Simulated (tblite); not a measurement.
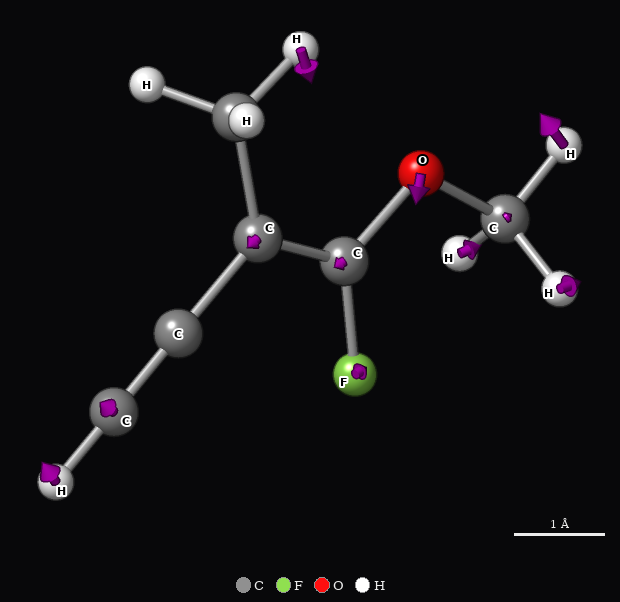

A relaxation of C₆H₇FO. The starting structure is drawn; purple arrows show the displacements, 5 times their true length. The two geometries are superimposed by the best rigid fit.

The picture is a ball-and-stick view, seen from a free direction.

Theory: GFN2-xTB geometry optimisation, gas phase in tblite. 

Which element moves most?

Hydrogen: up to 0.11 Å, against 0.07 Å for oxygen.

Describe the change and its energy.

Over 36 geometry steps the energy falls by 0.142 eV. The largest move after the best rigid fit is that of an H atom, 0.11 Å. By element the largest moves are H 0.11 Å, O 0.07 Å, C 0.05 Å, F 0.04 Å. Some distances before and after: C–C 1.449 → 1.413 Å, C–O 1.372 → 1.345 Å, C–H 1.065 → 1.049 Å, C–C 1.186 → 1.201 Å. Bond angles that change, for instance: C–O–C 111.6° → 117.4°, F–C–O 119.8° → 114.6°, H–C–H 106.4° → 109.3°.

The GFN2-xTB geometry optimisation behind this (15 atoms in its input) took 0.2 s (wall time) on one thread of Arm Neoverse V1, with a peak memory of 0.18 GiB. The host was shared with other jobs, which can slow a run.
